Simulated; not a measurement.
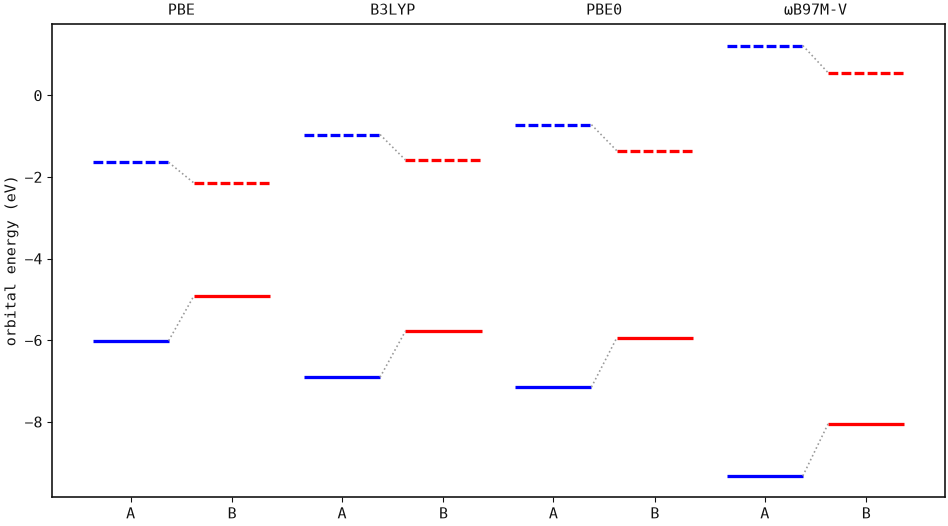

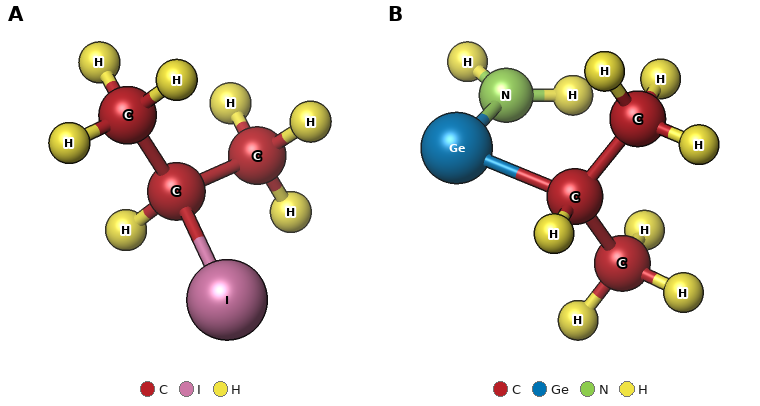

One change: A, C₃H₇I (SMILES CC(C)I), becomes B, C₃H₉GeN (SMILES C[CH](C)[Ge][NH2]). I on C is replaced by GeNH₂ (bound through Ge). HOMO (solid) and LUMO (dashed) computed in def2-TZVPP at PBE0-D4/def2-TZVP geometries, both minima by their frequencies, gas phase. Empty levels above zero depend strongly on the basis.

Q: What does the change do to HOMO and LUMO?

A: PBE: the HOMO rises by 1.11 eV, the LUMO falls by 0.51 eV, and the separation goes from 4.37 to 2.76 eV. B3LYP: the HOMO rises by 1.13 eV, the LUMO falls by 0.62 eV, and the separation goes from 5.95 to 4.19 eV. PBE0: the HOMO rises by 1.21 eV, the LUMO falls by 0.64 eV, and the separation goes from 6.43 to 4.58 eV. ωB97M-V: the HOMO rises by 1.28 eV, the LUMO falls by 0.67 eV, and the separation goes from 10.55 to 8.60 eV.

Q: Do the functionals agree on the effect?

A: They agree on the direction for both levels; the HOMO shift lies between 1.11 and 1.28 eV and the LUMO shift between −0.67 and −0.51 eV, while the separations themselves differ by up to 6.2 eV between functionals.

Note: core potentials past krypton; spin-orbit coupling is left out, and with I it can shift these values; one conformer of each flexible molecule.
